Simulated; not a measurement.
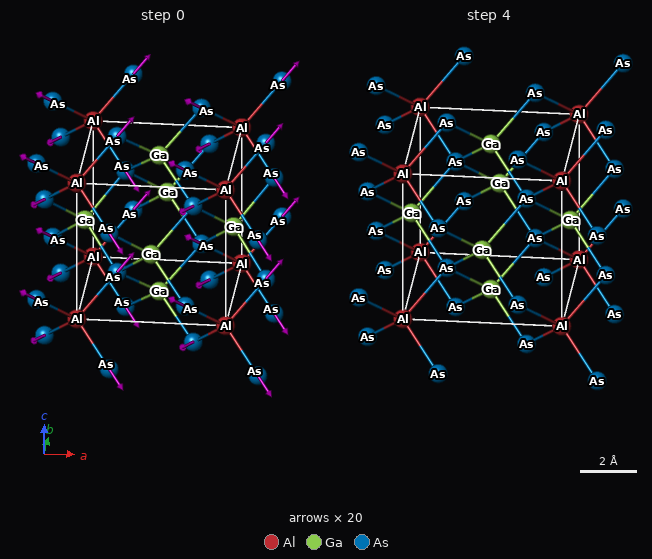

The structure of solid AlGa₃As₄ (a generated structure, set up in P-43m) (coarse preliminary run) before (left) and after (right) a relaxation, at one scale. The purple arrows give the displacements (the part carried along by the change of the cell is left out), 20 times their true length.

The picture is a ball-and-stick view of the cell of the calculation, seen from a free direction.

Computed with DFT PBE, scalar-relativistic, plane waves, PAW.

Input file:
```yaml
crystal:
  lattice:
    - [5.3625425212, 0.0, 0.0]
    - [0.0, 5.3625425212, 0.0]
    - [0.0, 0.0, 5.3625425212]
  atoms:
    - { symbol: Al, position: [0.0, 0.0, 0.0] }
    - { symbol: Ga, position: [0.5, 0.5, 0.0] }
    - { symbol: Ga, position: [0.5, 0.0, 0.5] }
    - { symbol: Ga, position: [0.0, 0.5, 0.5] }
    - { symbol: As, position: [0.75571442, 0.75571442, 0.24428558] }
    - { symbol: As, position: [0.75571442, 0.24428558, 0.75571442] }
    - { symbol: As, position: [0.24428558, 0.75571442, 0.75571442] }
    - { symbol: As, position: [0.24428558, 0.24428558, 0.24428558] }
basis:
  ecutwfc: 420
kpoints:
  mp_grid: { grid: [4, 4, 4] }
hamiltonian:
  xc: pbe
scf:
  occupations: { method: gaussian, width: 0.1 }
output:
  forces: true
  stress: true
  eigenvalues: true
relax:
  adjacent_minimum: "off"
  f_tol: 0.05
  max_steps: 80
  cell: { stress_tol: 0.5 }
```

Command:
```bash
dft run input.yaml --threads 4 --pin off --max-ram 12288MiB --backend cpu --events-out ev --progress --plain --runs-dir out
```

Summarise the run.

Answer. Over 3 accepted moves (4 points after the start) the energy falls by 1.935 eV per cell of the calculation. Largest force component: 0.57 eV/Å at the start, 0.0025 eV/Å at the end. The pressure goes from 20.48 to 0.23 GPa. The SCF was repeated once at an unchanged geometry on a basis and grid sized afresh for the cell, which shifted the energy by 17.8 meV per cell of the calculation at most. The largest moves relative to the cell, 0.050 Å, are those of As5, As6, As7 and As8. As5 goes along [−1 −1 1]. Ga and Al stay in place. The volume changes by +22.2 %, with a = b = c 5.363 → 5.734 Å (+6.9 %). Some distances before and after: Al1–As5 2.269 → 2.476 Å, Ga2–As5 2.340 → 2.485 Å. Bond angles that change, for instance: As5–Ga2–As8 111.9° → 109.8°. The space group stays P-43m (No. 215). Cost: 11 s on 4 threads of Oxide Virtual Turin-like Processor (Zen 5) (shared host), peak memory 0.64 GiB.
